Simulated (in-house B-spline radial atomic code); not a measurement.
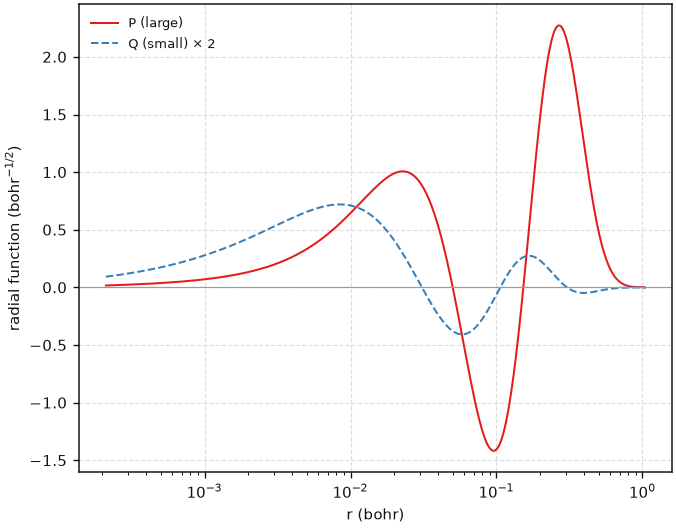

Am⁶⁰⁺ (Z = 95, 35 electrons) in the configuration [Ar] 3d10 4s2 4p5 (open shells shared over both j by 2j + 1). All numbers are computed, not measured: Dirac-Hartree-Fock, average of configuration, Fermi nucleus, basis-set limit (an in-house B-spline radial code).

The plot shows the large and small radial components of the 4p1/2 spinor.

Describe it and give its main numbers.

Answer. The spinor has κ = 1: the large component has l = 1 and 2 radial nodes (r = 0.0502 and 0.153 bohr), the small one has l = 0. The small component carries 0.51 % of the norm; ⟨r⟩ = 0.271 bohr and the eigenvalue is −4411 eV.

A run of the calculation behind this needed 0.66 s (wall time) on one thread (processor not recorded).
